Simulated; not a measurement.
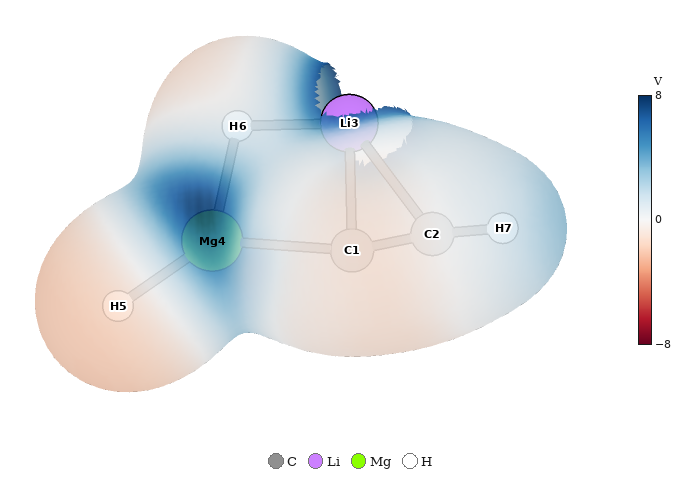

*C₂H₃LiMg. The electrostatic potential painted on the density surface at 0.004 e/bohr³, seen at a tilt; the colour scale runs from red (negative) to blue (positive).*

Geometry: PBE-D3(BJ)/def2-SVP.

Theory: isolated molecule in a Gaussian basis; Kohn-Sham density functional theory, functional PBE0.

Input

```
crystal:
  periodic: [false, false, false]
  atoms:
    - symbol: C
      position_ang: [-0.320017, 0.400690, -0.647766]
    - symbol: C
      position_ang: [-1.091281, 1.376754, -0.557341]
    - symbol: Li
      position_ang: [-0.278966, 0.475711, 1.436420]
    - symbol: Mg
      position_ang: [1.027096, -1.266043, -0.177418]
    - symbol: H
      position_ang: [1.926570, -2.450586, -1.037971]
    - symbol: H
      position_ang: [0.797259, -0.866454, 1.638983]
    - symbol: H
      position_ang: [-1.767922, 2.224539, -0.618587]
basis:
  gaussian:
    orbitals: def2-TZVPD
hamiltonian:
  xc: pbe0
output: {forces: true, orbitals: {seedname: orbitals}}
```

Run with:

```sh
dft run input.yaml --threads 1 --pin off --max-ram 2610MiB --events-out events.jsonl --progress --plain --runs-dir runs
```

Describe the electrostatic potential map.

Answer. The most negative region (about −1.8 V, or −42 kcal/mol for a unit charge) lies over H5, the most positive (about +7.3 V, or +168 kcal/mol for a unit charge) over Li3 and Mg4.

Run time: the run behind this (7 atoms in its input) needed 8.4 s of wall time on one thread of AMD EPYC (Zen 3). The host was shared, and the program was a development build.
